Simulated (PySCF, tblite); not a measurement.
# ClH5OSi, a complex of two parts: infrared bands, NMR shifts and interaction energy

Aim: the infrared bands, NMR shifts and interaction energy of `O[SiH3]` with `Cl`.

Programs: tblite 0.8.0 and PySCF 2.14.0. All values are calculated, for the isolated system unless a continuum is named. Atoms count from 0, parts from 1.

## (1) The system as given

8 atoms, charge 0, multiplicity 1; geometry: rigid parts in contact. Parts: 1 = atoms 0–5, `O[SiH3]`, charge 0; 2 = atoms 6–7, `Cl`, charge 0.

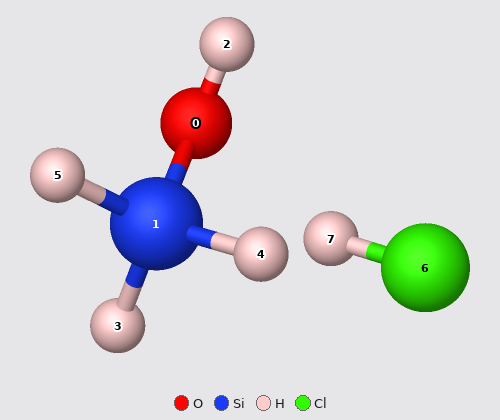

The starting geometry (oxygen red, silicon blue, hydrogen pink, chlorine green), atoms numbered.

## (2) Bringing the parts together with GFN2-xTB

The job: settings as JSON, then the geometry in Å.

```
{"job": {"kind": "dock", "xc": "GFN2-xTB", "basis": "xTB"}, "charge": 0, "multiplicity": 1, "parts": [{"atoms": "0-5", "charge": 0, "multiplicity": 1}, {"atoms": "6-7", "charge": 0, "multiplicity": 1}]}
O     -0.343878     0.944001     0.696590
Si    -0.025384    -0.284955    -0.317873
H      0.235167     1.171148     1.418129
H     -1.166588    -0.220582    -1.215288
H      1.250071    -0.062373    -1.002091
H      0.050611    -1.547238     0.420533
Cl     0.500885     2.845849    -1.454089
H     -0.580651     2.587647    -0.825793
```

With the program's defaults for keys left out, this is: GFN2-xTB search for minima from random contacts, gas phase.

Started as:

```sh
OMP_NUM_THREADS=1 python cluster_run.py task.json out
```

One launch serves the whole session: the jobs run in the order shown.

Standard output:

```text
step      E/eV     max force
  0    -352.04295    0.330
  1    -352.04622    0.294
  2    -352.05108    0.285
  3    -352.05791    0.465
  4    -352.07191    0.667
  5    -352.08656    0.584
  6    -352.09792    0.391
  7    -352.10469    0.221
  8    -352.10913    0.334
  9    -352.11920    0.376
 10    -352.12792    0.358
 11    -352.13210    0.252
 12    -352.13540    0.202
 13    -352.13822    0.247
 14    -352.13714    0.384
 15    -352.14240    0.192
 16    -352.14440    0.182
 17    -352.15058    0.247
 18    -352.15307    0.248
 19    -352.15514    0.146
 20    -352.15705    0.159
 21    -352.16126    0.255
 22    -352.16684    0.411
 23    -352.17219    0.411
 24    -352.17440    0.386
 25    -352.17855    0.155
 26    -352.18176    0.234
 27    -352.18568    0.260
 28    -352.19121    0.339
 29    -352.19598    0.253
 30    -352.19832    0.114
 31    -352.19924    0.097
 32    -352.19994    0.219
 33    -352.20110    0.126
 34    -352.20298    0.120
 35    -352.20382    0.148
 36    -352.20462    0.127
 37    -352.20564    0.078
 38    -352.20693    0.120
 39    -352.20813    0.117
 40    -352.20893    0.101
 41    -352.20953    0.080
 42    -352.21044    0.108
 43    -352.21222    0.140
 44    -352.21497    0.194
 45    -352.21748    0.161
 46    -352.21907    0.100
 47    -352.22020    0.089
 48    -352.22145    0.119
 49    -352.22405    0.183
 50    -352.22829    0.235
 51    -352.23213    0.232
 52    -352.23424    0.103
 53    -352.23580    0.226
 54    -352.23661    0.117
 55    -352.23704    0.091
 56    -352.23733    0.081
 57    -352.23792    0.086
 58    -352.23836    0.091
 59    -352.23931    0.084
 60    -352.23995    0.069
 61    -352.24024    0.032
 62    -352.24037    0.023
 63    -352.24044    0.024
 64    -352.24051    0.027
 65    -352.24060    0.027
 66    -352.24070    0.023
 67    -352.24085    0.027
 68    -352.24104    0.030
 69    -352.24122    0.032
 70    -352.24135    0.033
 71    -352.24144    0.021
 72    -352.24151    0.022
 73    -352.24159    0.022
 74    -352.24180    0.038
 75    -352.24225    0.067
 76    -352.24305    0.088
 77    -352.24377    0.078
 78    -352.24418    0.045
 79    -352.24440    0.041
 80    -352.24458    0.041
 81    -352.24487    0.043
 82    -352.24562    0.061
 83    -352.24691    0.088
 84    -352.24866    0.121
 85    -352.24538    0.246
 86    -352.24987    0.059
 87    -352.24979    0.166
 88    -352.25080    0.072
 89    -352.25118    0.042
 90    -352.25140    0.046
 91    -352.25165    0.040
 92    -352.25198    0.042
 93    -352.25235    0.073
 94    -352.25282    0.080
 95    -352.25322    0.059
 96    -352.25347    0.028
 97    -352.25349    0.044
 98    -352.25360    0.022
 99    -352.25364    0.016
100    -352.25365    0.012

distinct minima (kcal/mol above the one taken): 0.00 4.94 4.07
by PBE0-D3(BJ)/def2-SVP single points: 0.00 6.70 7.40
binding energy -5.880 kcal/mol
```

Relaxation path:

| step | energy from step 0 (eV) | largest force (eV/Å) |
| --- | --- | --- |
| 0 | 0.0000 | 0.3303 |
| 4 | -0.0290 | 0.6678 |
| 8 | -0.0662 | 0.3339 |
| 12 | -0.0924 | 0.2022 |
| 16 | -0.1014 | 0.1820 |
| 20 | -0.1141 | 0.1586 |
| 24 | -0.1314 | 0.3858 |
| 28 | -0.1483 | 0.3388 |
| 32 | -0.1570 | 0.2188 |
| 36 | -0.1617 | 0.1271 |
| 40 | -0.1660 | 0.1010 |
| 44 | -0.1720 | 0.1932 |
| 48 | -0.1785 | 0.1184 |
| 52 | -0.1913 | 0.1035 |
| 56 | -0.1944 | 0.0812 |
| 60 | -0.1970 | 0.0685 |
| 64 | -0.1976 | 0.0269 |
| 68 | -0.1981 | 0.0296 |
| 72 | -0.1986 | 0.0220 |
| 76 | -0.2001 | 0.0876 |
| 80 | -0.2016 | 0.0414 |
| 84 | -0.2057 | 0.1215 |
| 88 | -0.2079 | 0.0719 |
| 92 | -0.2090 | 0.0415 |
| 96 | -0.2105 | 0.0287 |
| 100 | -0.2107 | 0.0115 |

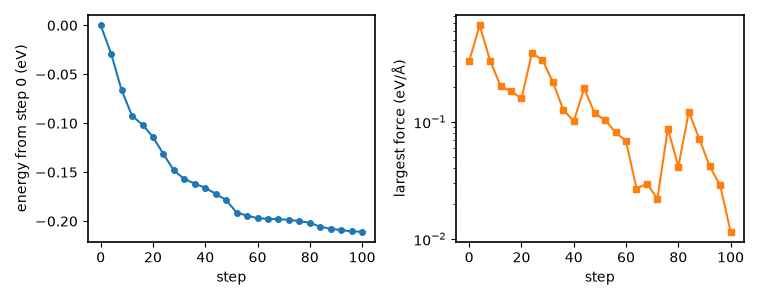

Energy and largest force along the relaxation.

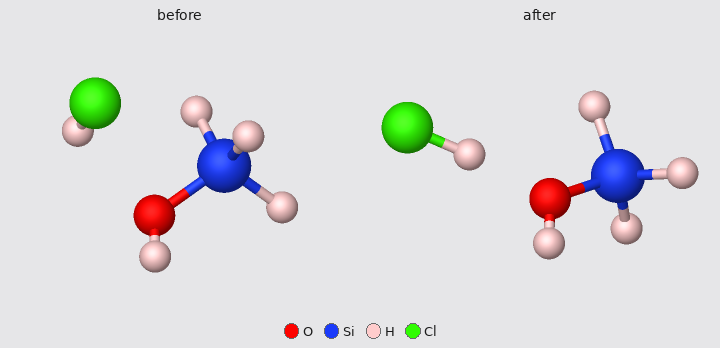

Before and after, at one scale.

Close pairs (by a distance rule), those that changed most:

| bond | before (Å) | after (Å) | change (Å) |
| --- | --- | --- | --- |
| Cl6–H7 | 1.277 | 1.294 | +0.017 |
| O0–Si1 | 1.625 | 1.642 | +0.016 |
| Si1–H5 | 1.464 | 1.461 | -0.003 |
| Si1–H4 | 1.464 | 1.462 | -0.003 |
| O0–H2 | 0.953 | 0.955 | +0.002 |
| Si1–H3 | 1.453 | 1.452 | -0.002 |

Contacts between the parts in the structure taken on (a selection, picked against the atoms' radii; other short pairs can be missing):

| atoms | distance (Å) | kind (by distance and angle) | angle (°) |
| --- | --- | --- | --- |
| H7···O0 | 1.75 | hydrogen bond | 174 |

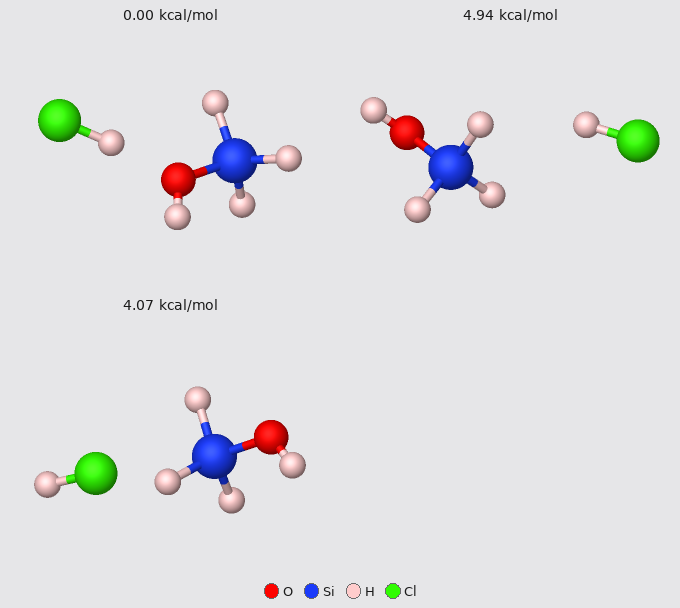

The minima found from 4 starts, with xTB energies counted from the lowest.

## (3) Harmonic vibrations: GFN2-xTB

The job: settings as JSON, then the geometry in Å.

```
{"job": {"kind": "ir", "xc": "GFN2-xTB", "basis": "xTB"}, "charge": 0, "multiplicity": 1, "parts": [{"atoms": "0-5", "charge": 0, "multiplicity": 1}, {"atoms": "6-7", "charge": 0, "multiplicity": 1}]}
O      0.288494     1.057980     0.125127
Si     0.012352    -0.495355    -0.328286
H      0.769423     1.265417     0.923300
H     -0.743747    -0.284133    -1.549362
H      1.289773    -1.173890    -0.538258
H     -0.741340    -1.172878     0.724243
Cl    -0.665602     3.698582    -1.033223
H     -0.289120     2.537772    -0.603423
```

Method: GFN2-xTB harmonic vibrations, gas phase.

Standard output:

```text
mode    cm-1     km/mol
  1      26.7      2.54
  2      52.8      1.06
  3     165.0      9.35
  4     286.0     67.00
  5     505.4     20.83
  6     529.6      9.99
  7     603.1    102.31
  8     613.2     68.45
  9     757.5    209.15
 10     790.5    199.31
 11     818.0    287.53
 12     844.0    105.55
 13     856.7    428.50
 14    2268.6    386.45
 15    2292.7    265.93
 16    2300.1     86.73
 17    2370.8    228.75
 18    3652.8     21.94
```

The strongest bands and the atoms that carry them:

| cm⁻¹ | km/mol | atoms |
| --- | --- | --- |
| 758 | 209.2 | H3 61 %, H5 19 %, H4 15 % |
| 818 | 287.5 | H5 39 %, H4 38 %, H3 10 % |
| 857 | 428.5 | H2 65 %, O0 21 % |
| 2269 | 386.4 | H4 57 %, H5 39 % |
| 2293 | 265.9 | H5 57 %, H4 40 % |
| 2371 | 228.8 | H3 96 % |

Strongest bands of the parts alone (cm⁻¹, km/mol): part 1: 836 (321), 2235 (461), 2351 (248); part 2: 2512 (147).

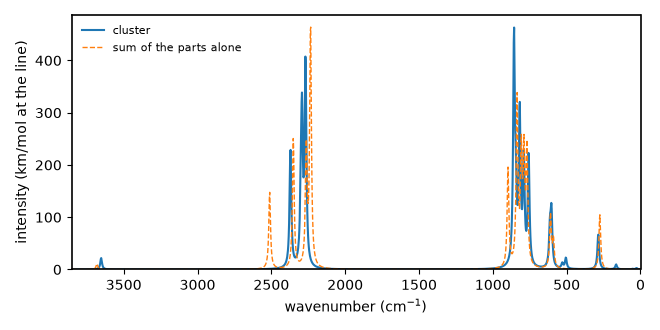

Infrared spectrum, unscaled, lines 14 cm⁻¹ wide, with the parts alone dashed.

On forming the cluster at 298.15 K and 1 atm (harmonic, kcal/mol): zero-point energy +1.60, all enthalpy terms beyond the electronic energy +1.24, −TΔS +7.79.

## (4) Relaxing the molecule at PBE0-D3(BJ)/def2-SVPD

The job: settings as JSON, then the geometry in Å.

```
{"job": {"xc": "PBE0", "basis": "def2-SVPD", "d3": "d3bj", "grid": 2, "kind": "geom", "shake": 0.01}, "charge": 0, "multiplicity": 1, "parts": [{"atoms": "0-5", "charge": 0, "multiplicity": 1}, {"atoms": "6-7", "charge": 0, "multiplicity": 1}]}
O      0.308903     1.032423     0.129308
Si     0.006674    -0.499881    -0.330442
H      0.749224     1.263097     0.914648
H     -0.710517    -0.281875    -1.552888
H      1.286961    -1.180570    -0.548810
H     -0.745248    -1.168059     0.721858
Cl    -0.656024     3.696584    -1.032980
H     -0.273661     2.543224    -0.608475
```

Standard output:

```text
step   0  E = -827.31762770  max force = 0.032922
step   1  E = -827.32413213  max force = 0.004611
step   2  E = -827.32425599  max force = 0.000623
step   3  E = -827.32427418  max force = 0.000415
step   4  E = -827.32428481  max force = 0.000311
optimisation converged
```

Run time: 22 s. Hardware: 1 thread of Arm Neoverse V1, shared host; peak memory 0.51 GiB.

The steps of the relaxation:

| step | energy from step 0 (eV) | largest force component (eV/Å) |
| --- | --- | --- |
| 0 | 0.0000 | 1.6929 |
| 1 | -0.1770 | 0.2371 |
| 2 | -0.1804 | 0.0320 |
| 3 | -0.1809 | 0.0213 |
| 4 | -0.1811 | 0.0160 |

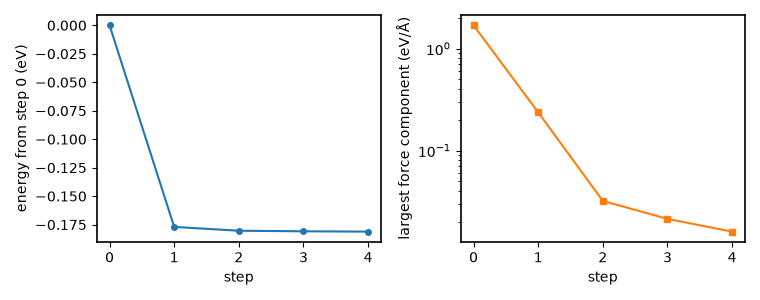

Energy and largest force along the relaxation.

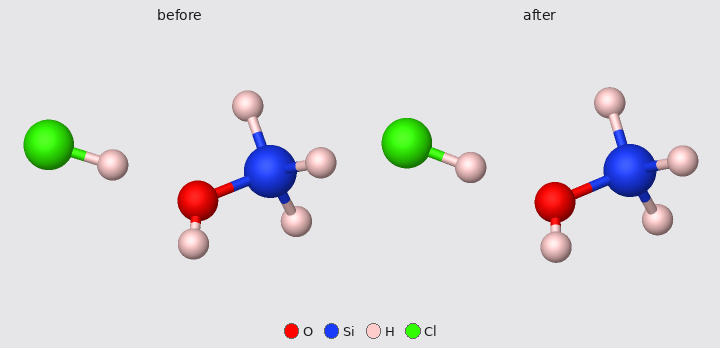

The geometry before (left) and after (right).

Distances of close pairs at the start and the end, largest changes first:

| bond | before (Å) | after (Å) | change (Å) |
| --- | --- | --- | --- |
| O0–Si1 | 1.628 | 1.695 | +0.067 |
| Si1–H3 | 1.434 | 1.484 | +0.050 |
| Si1–H5 | 1.456 | 1.491 | +0.035 |
| O0–H2 | 0.929 | 0.961 | +0.031 |
| Cl6–H7 | 1.287 | 1.315 | +0.028 |
| Si1–H4 | 1.466 | 1.491 | +0.025 |

The final coordinates are the input of the step that follows.

| at the end point | value |
| --- | --- |
| point group (found at 0.08 Å tolerance) | C1 |
| rotational constants (GHz, main isotopes) | 25.990, 1.531, 1.471 |
| dipole moment (D) | 3.86 |

Contacts at the end point (a selection, picked against the atoms' radii; other short pairs can be missing):

| atoms | distance (Å) | kind (by distance and angle) | angle (°) |
| --- | --- | --- | --- |
| H7···O0 | 1.76 | hydrogen bond | 178 |

Against the parts relaxed at this level the binding energy is -7.32 kcal/mol, without counterpoise.

[end of part 1 of 3]
